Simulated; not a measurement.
Single-point calculation, with input and output: PbSe₂

PbSe₂ (3 atoms in the cell), computed with DFT, PBE, plane waves, PAW, no spin polarisation.

The structure was built on a prototype by a generator. The geometry comes from this level: r2scan-rvv10. It belongs to a series of runs on one base structure; here: kpoints.mp_grid.grid = [5, 5, 5]. Figures and captions count atoms from 1; the log counts them from 0 in places.

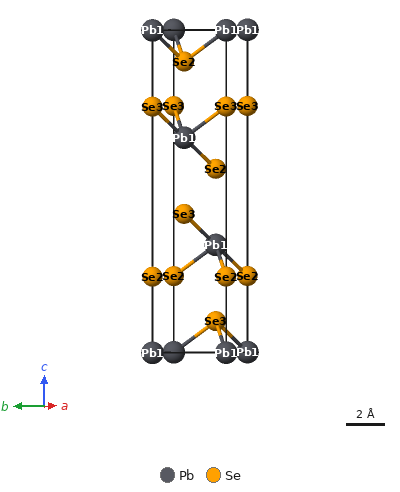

*The structure as given in the input (ball-and-stick view of the cell 3 times as large as that of the calculation, set on its symmetry axes, seen at an oblique angle; atoms are numbered from 1 in the order of the input). An atom can appear more than once, as a periodic image.*

Near neighbours in the periodic cell (some may lie outside the picture): Pb has 6 Se at 2.86 Å; Se has 3 Pb at 2.86 Å.

## The input
```yaml
crystal:
  lattice:
    - [2.0150468078, 1.1633878169, 5.7137171036]
    - [-2.0150468078, 1.1633878169, 5.7137171036]
    - [0.0, -2.3267756338, 5.7137171036]
  atoms:
    - { symbol: Pb, position: [0.0, 0.0, 0.0] }
    - { symbol: Se, position: [0.2362761235, 0.2362761235, 0.2362761235] }
    - { symbol: Se, position: [0.7637238765, 0.7637238765, 0.7637238765] }
kpoints:
  mp_grid: { grid: [5, 5, 5] }
hamiltonian:
  xc: pbe
scf:
  occupations: { method: fermi_dirac, width: 0.02 }
  n_extra_bands: 4
output:
  forces: true
  stress: true
  eigenvalues: true
```

Run on 4 threads of Arm Neoverse V2, 112 GiB of memory available, shared host.

Launch command:
```bash
dft run input.yaml --threads 4 --pin off --max-ram 3686MiB --backend cpu --events-out ev --progress --plain --runs-dir out
```

## What the program printed
```
basis.fft_grid_basis auto: the FFT boxes are laid along the combinations [[1, 0, -1], [0, 1, -1], [0, 0, 1]] of the cell's own vectors, 4.030, 4.030 and 6.169 Å long. The dense box has 27×27×45 points. Along the cell's own vectors, as sized, it would have 45×45×45, 2.78 times as many. Of the 12 symmetry operations that the crystal satisfies within crystal.symmetry.tolerance (time reversal apart; of a slab, those that keep its plane) the dense box along the cell's own vectors carries 12, and the one as laid loses 8 of those. basis.fft_grid_basis: typed keeps the cell's own vectors: state it where this run's energies or levels are differenced outside the engine with another run's, or held beside a run that keeps those vectors.
scf.n_extra_bands = 4 over 23 filled bands (N_el = 46.0): the run solves 27 bands
Engine: dft, aarch64-unknown-linux-gnu
Pseudopotentials: kind: paw
Pseudopotential: Pb, paw, valence charge 14, recommended cutoff 420 eV (normal), Pb.paw
Pseudopotential: Se, paw, valence charge 16, recommended cutoff 420 eV (normal), Se.paw
Functional definition: PBE
  parameter kappa = 0.804
  parameter beta = 0.06672455060314922
  exchange = pbe_x(kappa = kappa, mu = beta*pi^2/3)
  correlation = pbe_c(beta = beta)
Crystal: 3 atoms, lattice volume = 80.367 Å³
Basis set: ecut = 420 eV, 1585 PW (Γ), FFT grids on a1−a3, a2−a3, a3, exchange–correlation on 54×54×90 points (8 copies of the dense FFT grid, shifted against one another)
Bands: 27, of which v1, the nominal top of the filled ones, is band 23 counted from 1 (22 counted from 0)
Symmetry: 12 space group operations
Space group: R-3m (ITA 166), of the structure as read, at distance tolerance 4.3e-5 Å
k-points: 19 of 125
Non-local potential: Pb, projectors of the file, l = 0: 2, l = 1: 2, l = 2: 2, l = 3: 2
Non-local potential: Se, projectors of the file, l = 0: 2, l = 1: 2, l = 2: 3, l = 3: 1
PAW form: soft (Blöchl's): semilocal exchange-correlation on the pseudo side does not see the compensation charge
PAW one-centre angular grid: Pb, 590 points (default); XC on 64 Gauss nodes
PAW one-centre angular grid: Se, 590 points (default); XC on 64 Gauss nodes
Initial density: superposition of atomic densities (neutral atoms: chi_scale 0, normalization atom), corrected by the library's trained network
Initial wavefunctions: pseudopotential atomic-orbital guess
Functional: x = pbe(κ = 0.804, μ = 0.2195149727645171), c = pbe(β = 0.06672455060314922)
SCF iter   1: F=—  HF=-22844.668171 eV  |F-HF|=—  |Δ(HF+E_count)|=         —  Δρ=1.95e-3  dr2=4.34e-3  ethr=1.77e-3  ⟨swp⟩=6.6  Hψ=2134  notcnv=0
preconditioner: auto → LDOS  [insulator: Δε(μ)=0.232 eV  Ē_g=13.243 eV  σ=0.020 eV  W_gap=0.70  n_scr=22 (ndim 8)  ℏωp=21.1 eV  f_vac=0.044  D(μ)=3.06/eV (n_scr^D=28)  ε∞_Penn≈3.5  β→1.0]
SCF iter   2: F=—  HF=-22844.667471 eV  |F-HF|=—  |Δ(HF+E_count)|=   7.00e-4  Δρ=7.91e-4  dr2=7.48e-4  ethr=9.44e-6  ⟨swp⟩=2.8  Hψ=1279  notcnv=0
SCF iter   3: F=—  HF=-22844.667186 eV  |F-HF|=—  |Δ(HF+E_count)|=   2.85e-4  Δρ=4.82e-4  dr2=1.75e-4  ethr=1.63e-6  ⟨swp⟩=2.0  Hψ=1026  notcnv=0
SCF iter   4: F=—  HF=-22844.667144 eV  |F-HF|=—  |Δ(HF+E_count)|=   4.20e-5  Δρ=1.80e-4  dr2=2.96e-5  ethr=3.81e-7  ⟨swp⟩=2.1  Hψ=949  notcnv=0
SCF iter   5: F=—  HF=-22844.667138 eV  |F-HF|=—  |Δ(HF+E_count)|=   6.37e-6  Δρ=4.37e-5  dr2=3.45e-6  ethr=6.45e-8  ⟨swp⟩=2.6  Hψ=966  notcnv=0
SCF iter   6: F=—  HF=-22844.667136 eV  |F-HF|=—  |Δ(HF+E_count)|=   1.74e-6  Δρ=1.33e-5  dr2=1.07e-7  ethr=7.51e-9  ⟨swp⟩=2.0  Hψ=951  notcnv=0
SCF iter   7: F=-22844.667136 eV  HF=-22844.667136 eV  |F-HF|=8.37e-10  |Δ(HF+E_count)|=   2.56e-8  Δρ=1.69e-6  dr2=2.47e-9  ethr=2.17e-10  ⟨swp⟩=4.7  Hψ=2039  notcnv=0
SCF 1 converged in 7 iterations: F = -22844.667136 eV  dr2 = 2.47e-9
  greatest PAW one-centre occupation: 1.000 electrons in one spin orbital (limit 2), on the Se atom at site 2 (counted from 0), in its partial waves of l = 2
SCF converged after 7 iterations
Free energy (F): -22844.667136 eV
Harris-Foulkes:  -22844.667136 eV  (|F-HF|=8.37e-10)
Internal energy: -22844.663235 eV  (E = F + TS)
E sigma→0 (E₀):  -22844.665185 eV
Entropy (-TS):   -0.003901 eV (-1.300 meV/atom)
Fermi energy:    8.564007 eV
--- Per-component energies (eV) ---
  E_band       = -805.587269
  E_kinetic    = 525.810333
  E_local      = -5905.658809  (includes V_loc(G=0)·N_el)
  E_nonlocal   = -839.355213
  E_hartree    = 2821.925417
  E_xc         = -427.222809
  E_vxc        = -326.490595  (∫ρ·V_xc dr)
  E_paw        = -14232.410971  (= ΣΔE_a)
  E_vpaw       = 96.256866  (= ΣTr[D̂ρ^β])
  E_aug_tail   = -0.001063  (compensation charges beyond the density's cutoff)
  E_ewald      = -4787.750121
  E_smearing   = -0.003901  (= −TS)
  E_closure    = 0.000000  (closes the sum)
  Σ components = -22844.667136   (vs F -22844.667136, Δ=0.00e0)
--- Forces (eV/Å), atoms counted from 1 ---
  atom   1  Pb     0.00000000     0.00000000    -0.00000000
  atom   2  Se    -0.00000000    -0.00000000    -0.27025697
  atom   3  Se    -0.00000000     0.00000000     0.27025697
  max |Σ_I F_I| component: 5.55e-17 eV/Å
--- Stress (GPa, compression-positive) ---
        2.731340       0.000000      -0.000000
        0.000000       2.731340      -0.000000
        0.000000      -0.000000       2.201018
  P = ⅓ Tr σ = 2.5546 GPa (25.546 kbar)
--- Band table (eV; the first three rows and the last of 19) ---
  k-point 0: bands = ["-38.7418", "-38.7414", "-38.7358", "-38.7358", "-38.7342", "-38.7342", "-38.7143", "-38.7143", "-38.7141", "-38.7141", "-8.1524", "-8.1524", "-8.1086", "-8.0762", "-8.0762", "-5.3815", "-3.4227", "1.1156", "7.5799", "7.5799", "7.7455", "7.7749", "7.7749", "8.1268", "11.3710", "12.4202", "12.4202"]
  k-point 1: bands = ["-38.7417", "-38.7414", "-38.7358", "-38.7357", "-38.7344", "-38.7342", "-38.7143", "-38.7143", "-38.7141", "-38.7140", "-8.2012", "-8.1334", "-8.0984", "-8.0839", "-8.0718", "-5.0316", "-3.2920", "1.1560", "5.4177", "6.0199", "7.1012", "7.5193", "8.2252", "9.4075", "12.0654", "12.7344", "13.1693"]
  k-point 2: bands = ["-38.7416", "-38.7414", "-38.7359", "-38.7355", "-38.7346", "-38.7342", "-38.7144", "-38.7142", "-38.7140", "-38.7138", "-8.2887", "-8.1210", "-8.1151", "-8.0542", "-8.0458", "-4.1168", "-3.3225", "0.7277", "4.5287", "5.2241", "6.5252", "6.8225", "7.1254", "9.2142", "12.0694", "14.0580", "14.0926"]
  k-point 18: bands = ["-38.7418", "-38.7413", "-38.7358", "-38.7357", "-38.7344", "-38.7343", "-38.7143", "-38.7143", "-38.7141", "-38.7140", "-8.2034", "-8.1329", "-8.0977", "-8.0835", "-8.0718", "-4.4642", "-4.1273", "1.4234", "5.8688", "6.5949", "6.5983", "7.5772", "8.1957", "8.9255", "12.3968", "13.0608", "13.4472"]
```

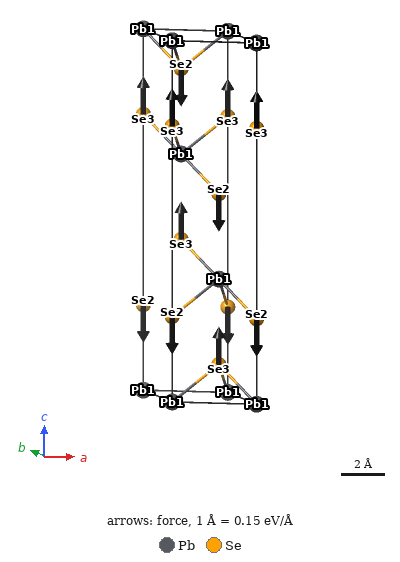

*Forces on the atoms as black arrows (ball-and-stick view of the cell 3 times as large as that of the calculation, set on its symmetry axes, seen slightly off an axis; atoms are numbered from 1 in the order of the input).*

The largest act on Se2, Se3 (0.27 eV/Å). The geometry is not a stationary point of this energy.

## Key numbers

| quantity | value |
| --- | --- |
| outcome | converged |
| space group (tolerance 0.01 Å) | R-3m (166) |
| electrons treated | 46 |
| free energy | −22844.6671 eV |
| Fermi energy | 8.564 eV |
| band gap | none (metallic) |
| pressure | 2.55 GPa |
| largest force (length of the vector) | 0.270 eV/Å |
| wall time | 0.76 s (CPU time 2.5 s) |
| peak memory | 0.38 GiB |

Settings chosen away from the usual ones: kpoints.mp_grid.grid = [5, 5, 5]. Spin–orbit coupling is left out, which matters for Pb.
